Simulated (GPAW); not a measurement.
# Across a slab of NaHg₂

NaHg₂ (space group P6/mmm, No. 191), with a = 5.121 Å and c = 3.403 Å. An unrelaxed 10.2 Å thick slab with its faces normal to [100] was run with PBE in GPAW. The curves are averages over planes parallel to the faces: above, the electron density less that of free spherical atoms; below, what this does to the electrostatic potential. Grey lines mark the atomic planes; the vacuum lies on both sides.

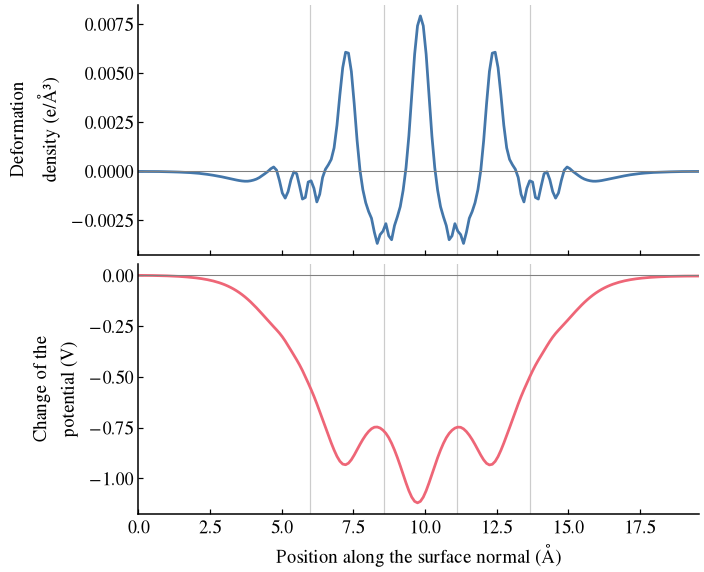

Averaged over the slab the potential changes by −0.76 V. Superposed free atoms alone have a mean inner potential of 16.34 V, so the slab comes to 15.58 V. The inner potential measures how far the electron clouds reach out, and bonding draws them in. An electron wave that passes through is shifted in phase by this potential, which is how electron holography measures it. The structure is taken as given: this run doesn't tell whether it is the form that the compound takes at room conditions.

Unless a measurement is named, the values are calculated.

Measured cost of the runs behind these results (GPAW, PBE, NaHg2, cutoff 450 eV), all on 4 MPI ranks of Arm Neoverse V2, shared host:

| run | atoms | k-mesh | wall time |
| --- | --- | --- | --- |
| SCF and density | 3 | 7×5×5 | 8 s |
| slab of the crystal | – | 5×2×1 | 83 s |
